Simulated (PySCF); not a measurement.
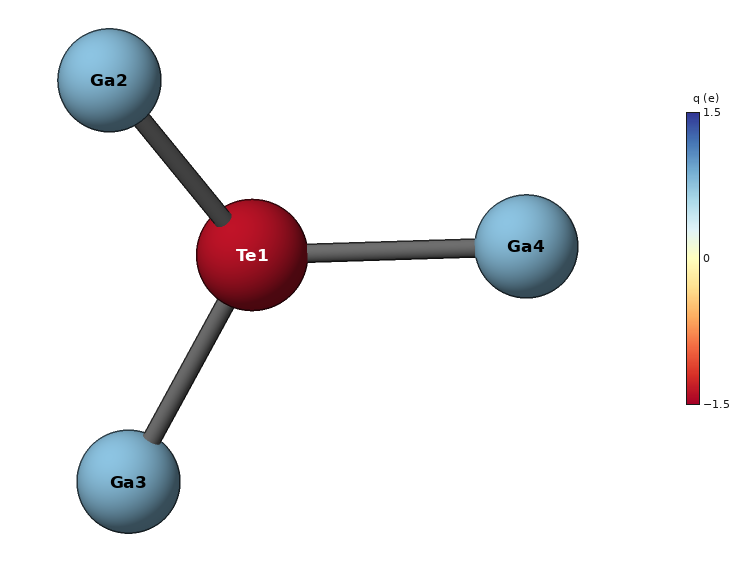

Atoms are coloured by their atomic polar tensor charges. The species has charge +1 and is a spin singlet. The computed structure is the end point of a B3LYP/def2-SVP with core potentials optimisation. Method: RKS-based B3LYP, Te def2-SVP with ECP28, Ga def2-SVP; scalar-relativistic core potentials; density fitting (PySCF 2.14.0).

List the atomic polar tensor charges.

```tsv
atom	value (e)
Te1	−1.37
Ga2	0.79
Ga3	0.79
Ga4	0.79
```

The run warned: a mode under 25 cm-1 is near the numerical noise.

Its softest mode lies under 30 cm⁻¹, so another, bent or twisted shape can't be ruled out.

The PySCF run behind this (4 atoms in its input) needed 34 s (wall time) on 4 threads (processor not recorded).
